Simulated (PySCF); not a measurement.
**WClO$_{3}$ (charge −1): energy and gradient calculation**

System: WClO$_{3}$, charge −1.
Method: HF/def2-SVPD, RHF, core potentials def2-svp (PySCF 2.14.0).

The geometry comes from this level: GFN2-xTB. Figures and captions count atoms from 1; the log counts them from 0 in places.

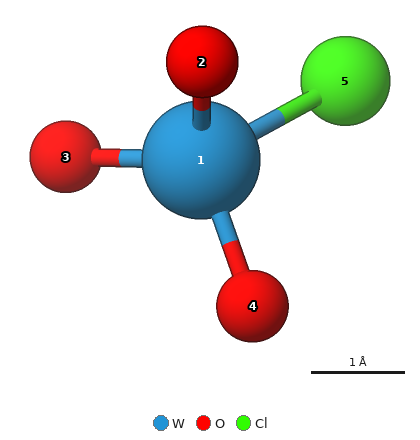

**Figure 1.** The structure as given in the input (ball-and-stick view, seen at a tilt; atoms are numbered from 1 in the order of the input). Sticks mark near contacts. Bond lengths as drawn: Cl–W 2.27 Å and O–W 1.70 Å.

Results in brief

```tsv
quantity	value
outcome	converged
total energy	−750.377061 hartree
basis functions	131
largest force	2.006 eV/Å
HOMO	−7.69 eV
LUMO	5.19 eV
hardware	1 thread of Intel Xeon @ 2.50GHz (Skylake/Cascade Lake), 189 GiB of memory available, shared host
wall time	55 s
peak memory	0.4 GiB
```

Also noted for this run: dipole of an ion depends on the origin.

Input (calc.py)
```python
import pyscf.grad
from pyscf import gto, scf

molecule = gto.Mole()
molecule.atom = [
    ('W', (0.091580, 0.159630, 0.067130)),
    ('O', (0.032220, 0.018350, 1.765110)),
    ('O', (1.664480, 0.042420, -0.579790)),
    ('O', (-0.810700, 1.468510, -0.548360)),
    ('Cl', (-0.977580, -1.688910, -0.704090)),
]
molecule.max_memory = 1860
molecule.basis = 'def2-svpd'
molecule.ecp = {'W': 'def2-svp'}
molecule.verbose = 3
molecule.charge = -1
molecule.build()

hf = scf.RHF(molecule)
hf.conv_tol = 1e-10
hf.kernel()
if not hf.converged:
    hf = hf.newton().run(hf.mo_coeff, hf.mo_occ)

e_tot = hf.e_tot
print(f'total energy: {e_tot:.8f} hartree')
grad = hf.Gradients().kernel()
hf.analyze()
```

Launched with:
```bash
OMP_NUM_THREADS=1 python calc.py
```

What the program printed
```
converged SCF energy = -750.377060598636
total energy: -750.37706060 hartree
--------------- RHF gradients ---------------
         x                y                z
0 W     0.0063687432     0.0115959482     0.0049052559
1 O    -0.0043180256    -0.0069549451    -0.0292973987
2 O    -0.0289530088    -0.0075007619     0.0058236929
3 O     0.0083821146    -0.0288700363     0.0054505198
4 Cl     0.0185201766     0.0317297950     0.0131179300
----------------------------------------------
**** MO energy ****
MO #1   energy= -104.647756813503  occ= 2
MO #2   energy= -20.3766192329948  occ= 2
MO #3   energy= -20.3766078841879  occ= 2
MO #4   energy= -20.3765832332437  occ= 2
MO #5   energy= -10.4100028791398  occ= 2
MO #6   energy= -7.88457811642673  occ= 2
MO #7   energy= -7.88241979676195  occ= 2
MO #8   energy= -7.88241848021117  occ= 2
MO #9   energy= -3.39105473763695  occ= 2
MO #10  energy= -1.89282017949076  occ= 2
MO #11  energy= -1.89279870245599  occ= 2
MO #12  energy= -1.86899192614865  occ= 2
MO #13  energy= -1.0686124196212   occ= 2
MO #14  energy= -1.02292986565034  occ= 2
MO #15  energy= -1.02289133221895  occ= 2
MO #16  energy= -0.93216305090491  occ= 2
MO #17  energy= -0.431860078524632 occ= 2
MO #18  energy= -0.431843632304565 occ= 2
MO #19  energy= -0.40874517933727  occ= 2
MO #20  energy= -0.394258318116475 occ= 2
MO #21  energy= -0.394208968258124 occ= 2
MO #22  energy= -0.379505355818117 occ= 2
MO #23  energy= -0.314927728195091 occ= 2
MO #24  energy= -0.314888230680154 occ= 2
MO #25  energy= -0.297668738533176 occ= 2
MO #26  energy= -0.293141534974032 occ= 2
MO #27  energy= -0.282611600714403 occ= 2
MO #28  energy= -0.282536524666985 occ= 2
MO #29  energy= 0.190885057833507  occ= 0
MO #30  energy= 0.211214998929067  occ= 0
MO #31  energy= 0.226374945569555  occ= 0
MO #32  energy= 0.226379001130795  occ= 0
MO #33  energy= 0.258502549544833  occ= 0
MO #34  energy= 0.260668470044371  occ= 0
MO #35  energy= 0.260776476908545  occ= 0
MO #36  energy= 0.297884452305332  occ= 0
MO #37  energy= 0.305421535658258  occ= 0
MO #38  energy= 0.305482552859359  occ= 0
MO #39  energy= 0.333484781626939  occ= 0
MO #40  energy= 0.333595490768847  occ= 0
MO #41  energy= 0.364699672817616  occ= 0
MO #42  energy= 0.366128715331742  occ= 0
MO #43  energy= 0.36623393405963   occ= 0
MO #44  energy= 0.399911953966381  occ= 0
MO #45  energy= 0.39995157247985   occ= 0
MO #46  energy= 0.40799113400233   occ= 0
MO #47  energy= 0.429781966658029  occ= 0
MO #48  energy= 0.447640574051566  occ= 0
MO #49  energy= 0.448075953904252  occ= 0
MO #50  energy= 0.459689365920631  occ= 0
MO #51  energy= 0.476666020227881  occ= 0
MO #52  energy= 0.485388640931522  occ= 0
MO #53  energy= 0.48568524885568   occ= 0
MO #54  energy= 0.526213695820448  occ= 0
MO #55  energy= 0.529039036071683  occ= 0
MO #56  energy= 0.529105996425812  occ= 0
MO #57  energy= 0.603709280475704  occ= 0
MO #58  energy= 0.603761292005306  occ= 0
MO #59  energy= 0.634482066013223  occ= 0
MO #60  energy= 0.660809886241482  occ= 0
MO #61  energy= 0.661075902352399  occ= 0
MO #62  energy= 0.687394044458994  occ= 0
MO #63  energy= 0.72965945466702   occ= 0
MO #64  energy= 0.730669805032755  occ= 0
MO #65  energy= 0.730830502064763  occ= 0
MO #66  energy= 0.777951946683269  occ= 0
MO #67  energy= 0.778296946345519  occ= 0
MO #68  energy= 0.834031015853936  occ= 0
MO #69  energy= 0.852342090737214  occ= 0
MO #70  energy= 0.852488891117239  occ= 0
MO #71  energy= 0.936315308515672  occ= 0
MO #72  energy= 0.936643913356022  occ= 0
MO #73  energy= 0.936751296228066  occ= 0
MO #74  energy= 0.963199029803248  occ= 0
MO #75  energy= 0.963265819293565  occ= 0
MO #76  energy= 0.993151153216729  occ= 0
MO #77  energy= 1.01595856921082   occ= 0
MO #78  energy= 1.01625522575288   occ= 0
MO #79  energy= 1.03664691593757   occ= 0
MO #80  energy= 1.07854476265387   occ= 0
MO #81  energy= 1.11685292899342   occ= 0
MO #82  energy= 1.11713160762138   occ= 0
MO #83  energy= 1.19698393393615   occ= 0
MO #84  energy= 1.32255471323621   occ= 0
MO #85  energy= 1.34313465918962   occ= 0
MO #86  energy= 1.34324966529897   occ= 0
MO #87  energy= 1.38591695000916   occ= 0
MO #88  energy= 1.38622487367304   occ= 0
MO #89  energy= 1.51140243631043   occ= 0
MO #90  energy= 1.51165954474978   occ= 0
MO #91  energy= 1.55610065740793   occ= 0
MO #92  energy= 1.55740221229526   occ= 0
MO #93  energy= 1.55769940234155   occ= 0
MO #94  energy= 1.59951981890125   occ= 0
MO #95  energy= 1.61454631470165   occ= 0
MO #96  energy= 1.61513221406482   occ= 0
MO #97  energy= 1.74544580630652   occ= 0
MO #98  energy= 1.76093198928119   occ= 0
MO #99  energy= 1.78609452608196   occ= 0
MO #100 energy= 1.83448643817061   occ= 0
MO #101 energy= 1.84701681041286   occ= 0
MO #102 energy= 1.84810889596159   occ= 0
MO #103 energy= 1.94066387623033   occ= 0
MO #104 energy= 1.94078108928081   occ= 0
MO #105 energy= 2.00000262697249   occ= 0
MO #106 energy= 2.00052490618562   occ= 0
MO #107 energy= 2.00855573597073   occ= 0
MO #108 energy= 2.05719094053742   occ= 0
MO #109 energy= 2.2073341748963    occ= 0
MO #110 energy= 2.20854079941121   occ= 0
MO #111 energy= 2.27858574475764   occ= 0
MO #112 energy= 2.37645195648572   occ= 0
MO #113 energy= 2.37687540681046   occ= 0
MO #114 energy= 2.45368356665035   occ= 0
MO #115 energy= 3.3830012310631    occ= 0
MO #116 energy= 3.38300960701064   occ= 0
MO #117 energy= 3.38388206679961   occ= 0
MO #118 energy= 3.39488298250527   occ= 0
MO #119 energy= 3.39506007684325   occ= 0
MO #120 energy= 3.40362374670944   occ= 0
MO #121 energy= 3.42663130199246   occ= 0
MO #122 energy= 3.42668196243871   occ= 0
MO #123 energy= 3.52117467140558   occ= 0
MO #124 energy= 3.55673184017769   occ= 0
MO #125 energy= 3.55677541483173   occ= 0
MO #126 energy= 3.69136196686421   occ= 0
MO #127 energy= 3.85544447628068   occ= 0
MO #128 energy= 3.85572622485992   occ= 0
MO #129 energy= 4.03512370976536   occ= 0
MO #130 energy= 69.1256214302367   occ= 0
MO #131 energy= 576.757422417391   occ= 0

WARN: Weak orthogonality for localized orbitals 1.7121185838230495e-09

 ** Mulliken atomic charges  **
charge of    0W =      2.77686
charge of    1O =     -1.01528
charge of    2O =     -1.01439
charge of    3O =     -1.01926
charge of    4Cl =     -0.72793

WARN: System has nonzero charge -1; the dipole moment is origin-dependent.
Location of origin: [0. 0. 0.]

Dipole moment(X, Y, Z, Debye): -0.52446, -0.89705, -0.37160
```

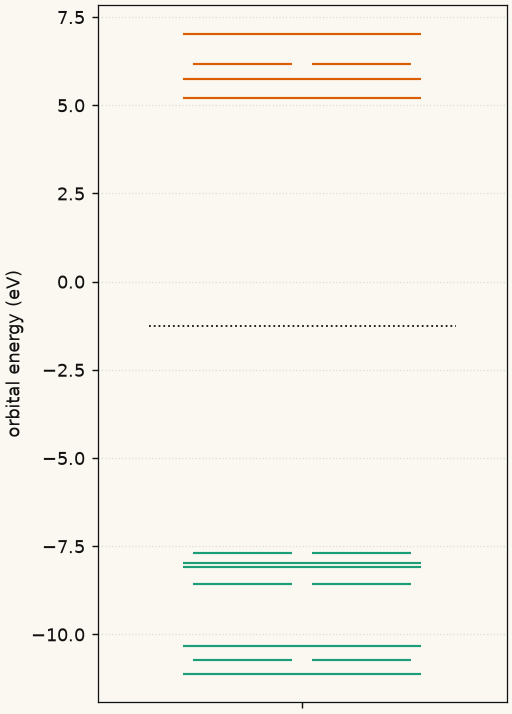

**Figure 2.** Orbital energies near the frontier; the dotted line parts filled from empty levels, and levels within 0.02 eV of each other stand side by side. Highest filled −7.69 eV, lowest empty 5.19 eV, 12.88 eV apart.
